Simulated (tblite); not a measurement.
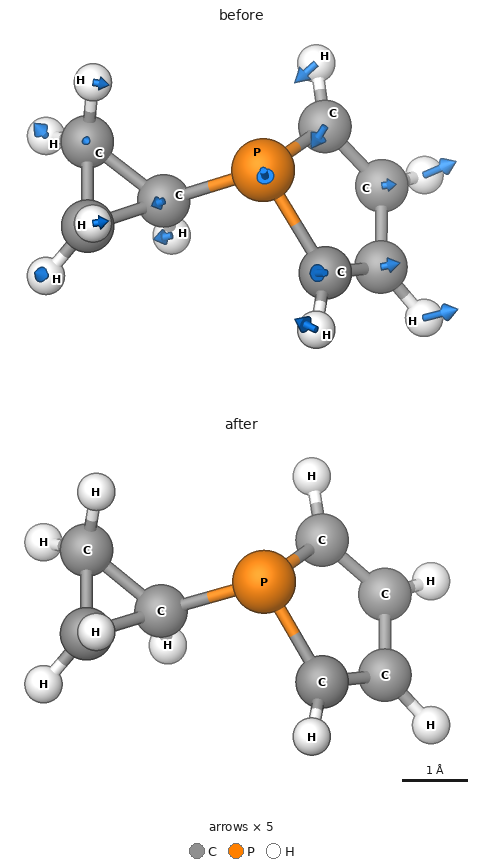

The structure of C$_{7}$H$_{9}$P before (top) and after (bottom) a relaxation, at one scale. The blue arrows give the displacements, magnified 5 times.

The picture is a ball-and-stick view, seen at a tilt.

Level of theory: GFN2-xTB geometry optimisation, gas phase (tblite). 

### Describe what moved and what it gained.

The atom that moves furthest after the best rigid fit is an H atom (0.13 Å). By element the largest moves are H 0.13 Å, C 0.09 Å, P 0.09 Å. Near-neighbour distances that change, for instance: C–P 1.879 → 1.805 Å, C–P 1.827 → 1.844 Å, C–C 1.334 → 1.345 Å, C–H 1.071 → 1.080 Å. Bond angles that change, for instance: P–C–H 125.4° → 123.1°. After 49 geometry steps the energy has fallen by 0.135 eV. Cost: 0.25 s on 1 thread of Arm Neoverse V2, on a shared host.
